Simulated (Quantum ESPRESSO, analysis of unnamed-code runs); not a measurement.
# Vibrations at H_C in SiC (F-43m) from displaced atoms (Quantum ESPRESSO), part 2 of 2

Aim: the highest vibrational modes at H_C in SiC (F-43m), charge 0, from forces under small displacements. Model: a cell of 54 host atoms with 1 C taken out and 1 H put in.

Quantum ESPRESSO 7.5; Quantum ESPRESSO plane-wave DFT, PBE, JTH 2.0 PBE potentials; relaxation and finite-displacement force constants of a defect supercell.

So far: Set-up; Relaxation.

### Step 3. Displaced atoms

Level of this step: Quantum ESPRESSO plane-wave DFT, PBE, JTH 2.0 PBE potentials; single point of a defect supercell with one atom displaced (Quantum ESPRESSO).

Forces at +u and −u give one row of force constants by a central difference; the threshold is tighter, since small differences of forces are read.

8 atoms, the light atom and those nearest to it (H28, C32, Si33, C34, C44, Si45, C46 and Si49) are moved by ±0.015 Å along x, y and z, one at a time: 48 runs. The first:

pw.in reads:

```
&CONTROL
  calculation = 'scf'
  prefix = 'pwscf'
  outdir = './tmp'
  pseudo_dir = './pseudo'
  tprnfor = .true.
  disk_io = 'low'
/
&SYSTEM
  ibrav = 0
  nat = 54
  ntyp = 3
  ecutwfc = 40
  ecutrho = 240
  nbnd = 115
  occupations = 'smearing'
  smearing = 'fd'
  degauss = 0.00073499
  nspin = 2
  starting_magnetization(1) = 0.125
  starting_magnetization(2) = 0.125
  starting_magnetization(3) = 0.5
  tot_magnetization = 1
  nosym = .true.
/
&ELECTRONS
  conv_thr = 1d-09
  electron_maxstep = 100
  mixing_beta = 0.3
  startingpot = 'file'
  startingwfc = 'file'
/
ATOMIC_SPECIES
Si    28.0850 Si.GGA_PBE-JTH.UPF
C     12.0110 C.GGA_PBE-JTH.UPF
H      1.0080 H.GGA_PBE-JTH.UPF
CELL_PARAMETERS angstrom
   0.0000000000    6.5703607129    6.5703607129
   6.5703607129    0.0000000000    6.5703607129
   6.5703607129    6.5703607129    0.0000000000
ATOMIC_POSITIONS crystal
Si    -0.0024871280   -0.0035821367    0.0022291630
C      0.0814279857    0.0799992332    0.0839883865
[... 13 atom lines left out ...]
C      0.0866575739    0.7436627261    0.4178173144
[... 10 atom lines left out ...]
Si     0.3265671156    0.3287170109    0.3371145687
H      0.5269785240    0.5264136134    0.3072716547
Si     0.3264564111    0.3287238467    0.6736062962
[... 3 atom lines left out ...]
Si     0.3414339208    0.6744934280    0.3249757458
[... 11 atom lines left out ...]
Si     0.7086265103    0.3224464180    0.3173137130
[... 8 atom lines left out ...]
C      0.7479364334    0.7473560609    0.7510985989
K_POINTS gamma
```

Launch:

```sh
> OMP_NUM_THREADS=1 mpirun -n 4 pw.x -in pw.in > pw.out
```

Log:

```text
[shortened: banners, details of potentials and solvers, and blank lines are left out]
[banner, memory and clock lines left out]
     file Si.GGA_PBE-JTH.UPF: wavefunction(s)  0S 0P renormalized
     file C.GGA_PBE-JTH.UPF: wavefunction(s)  0S 2P 0P renormalized
     file H.GGA_PBE-JTH.UPF: wavefunction(s)  1S 0S 0P renormalized
     gamma-point specific algorithms are used
     bravais-lattice index     =            0
     lattice parameter (alat)  =      17.5591  a.u.
     unit-cell volume          =    3828.1966 (a.u.)^3
     number of atoms/cell      =           54
     number of atomic types    =            3
     number of electrons       =       213.00 (up: 107.00, down: 106.00)
     number of Kohn-Sham states=          115
     kinetic-energy cutoff     =      40.0000  Ry
     charge density cutoff     =     240.0000  Ry
     scf convergence threshold =      1.0E-09
     mixing beta               =       0.3000
     number of iterations used =            8  plain     mixing
[...]
total energy              =   -1741.89648666 Ry
     estimated scf accuracy    <       0.00084257 Ry
     total magnetization       =     1.00 Bohr mag/cell
[...]
iteration #  9     ecut=    40.00 Ry     beta= 0.30
[...]
k = 0.0000 0.0000 0.0000 (  8181 PWs)   bands (ev):
    -6.0360  -4.1871  -4.0906  -4.0497  -4.0461  -4.0159  -3.9837  -3.9433
[...]
k = 0.0000 0.0000 0.0000 (  8181 PWs)   bands (ev):
    -6.0083  -4.1219  -4.0669  -4.0396  -4.0176  -3.9945  -3.9761  -3.9293
[...]
the spin up/dw Fermi energies are    11.4799   10.5841 ev
!    total energy              =   -1741.89654493 Ry
[...]
estimated scf accuracy    <          5.3E-10 Ry
[...]
total magnetization       =     1.00 Bohr mag/cell
     absolute magnetization    =     1.16 Bohr mag/cell
     convergence has been achieved in   9 iterations
     Forces acting on atoms (cartesian axes, Ry/au):
     atom    1 type  1   force =    -0.00015304    0.00001438   -0.00007564
[...]
Total force =     0.006278     Total SCF correction =     0.000019
```

Force on H28 when it is itself moved (eV/Å):

| move | Fx | Fy | Fz |
| --- | --- | --- | --- |
| −x | 0.1052 | -0.0344 | -0.0061 |
| +x | -0.1114 | 0.0489 | 0.0020 |
| −y | -0.0452 | 0.1150 | 0.0020 |
| +y | 0.0382 | -0.1014 | -0.0061 |
| −z | -0.0058 | 0.0096 | 0.0206 |
| +z | 0.0022 | 0.0015 | -0.0242 |

### Step 4. The modes

The force constants among the moved atoms are symmetrised, corrected on the diagonal by the sum over all atoms, weighted by the masses and diagonalised.

Frequencies (cm⁻¹): 206, 287, 351, 357, 386, 396, 430, 455, 469, 612, 664, 694, 699, 710, 717, 739, 745, 761, 780, 780, 819, 831, 1127, 1673.

The highest, neighbours within 1.3 cm⁻¹ together:

| mode (cm⁻¹) | modes | mostly on | share |
| --- | --- | --- | --- |
| 1673 | 1 | H28 | 0.96 |
| 1127 | 1 | H28 | 0.91 |
| 831 | 1 | 3 C atoms | 0.75 |
| 819 | 1 | 4 C atoms | 0.80 |
| 780 | 2 | 4 C atoms | 0.84 |
| 761 | 1 | 4 C atoms | 0.97 |
| 745 | 1 | 4 C atoms | 0.85 |
| 739 | 1 | 3 C atoms | 0.84 |

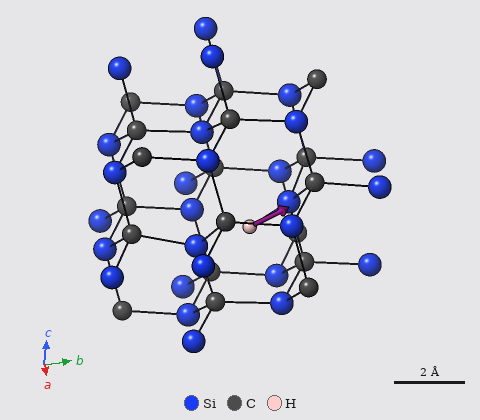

Displacements in the mode at 1673 cm⁻¹; arrows are exaggerated.

With one mass changed (modes that lie mostly on that atom and can be followed):

| atom | new mass (u) | mode (cm⁻¹) | with the new mass (cm⁻¹) | old over new |
| --- | --- | --- | --- | --- |
| H28 | 2.014 | 1673 | 1209 | 1.384 |
| H28 | 2.014 | 1127 | 858 | 1.313 |

### Step 5. Results

| Item | Value |
| --- | --- |
| atoms displaced | 8 |
| highest modes | 1673, 1127, 831, 819 cm⁻¹ |
| highest mode lies on | H28, share 0.96 |

The highest mode lies at 1673 cm⁻¹, with a share of 0.96 on H28. In the relaxed cell the nearest neighbours of H28 are Si33 at 1.58 Å, Si45 at 1.79 Å and C44 at 2.36 Å. Whether the electrons beyond those of H⁺ bind to the hydrogen or fill the cell's lowest conduction state wasn't tested here. A mass of 2.01 u on H28 moves the 1673 cm⁻¹ mode to 1209 cm⁻¹, a ratio of 1.384 against 1.414 for the atom alone on a fixed wall. The host's spectrum isn't part of this session; modes inside it are discrete here only because the other atoms are held. Limits: harmonic modes at zero temperature, one cell at the zone centre, and PBE's own bond lengths, which move frequencies by a few per cent; hydrogen in a bridge or a short hydrogen bond is strongly anharmonic, and modes on the outer displaced atoms depend on the cut.

[Logs are printed without paths, hosts, clocks, repeated set-up lines and the standing remarks that a program may print on its own settings, such as how far it seeks lower states.]

[Hosts, paths, dates, database ids (printed as entryN), source tags and the programs' standing remarks are cut or masked in the printed files.]
